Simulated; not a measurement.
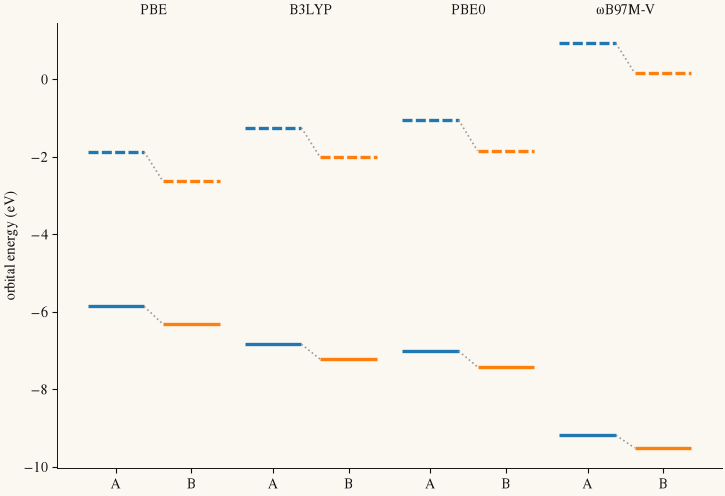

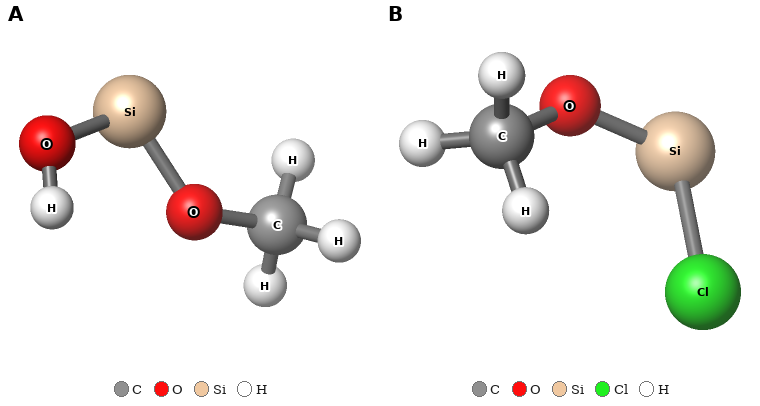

One change: A, CH₄O₂Si (SMILES CO[Si]O), becomes B, CH₃ClOSi (SMILES CO[Si]Cl). OH on Si is replaced by Cl. HOMO (solid) and LUMO (dashed) computed in def2-TZVPP at PBE0-D4/def2-TZVP geometries, both minima by their frequencies, gas phase. Empty levels above zero depend strongly on the basis.

What does the change do to HOMO and LUMO?

Answer. PBE: the HOMO falls by 0.46 eV, the LUMO falls by 0.76 eV, and the separation goes from 3.99 to 3.68 eV. B3LYP: the HOMO falls by 0.39 eV, the LUMO falls by 0.77 eV, and the separation goes from 5.59 to 5.21 eV. PBE0: the HOMO falls by 0.41 eV, the LUMO falls by 0.79 eV, and the separation goes from 5.96 to 5.58 eV. ωB97M-V: the HOMO falls by 0.33 eV, the LUMO falls by 0.77 eV, and the separation goes from 10.11 to 9.68 eV.

Do the functionals agree on the effect?

Answer. They agree on the direction for both levels; the HOMO shift lies between −0.46 and −0.33 eV and the LUMO shift between −0.79 and −0.76 eV, while the separations themselves differ by up to 6.1 eV between functionals.

Caveats: one conformer of each flexible molecule.
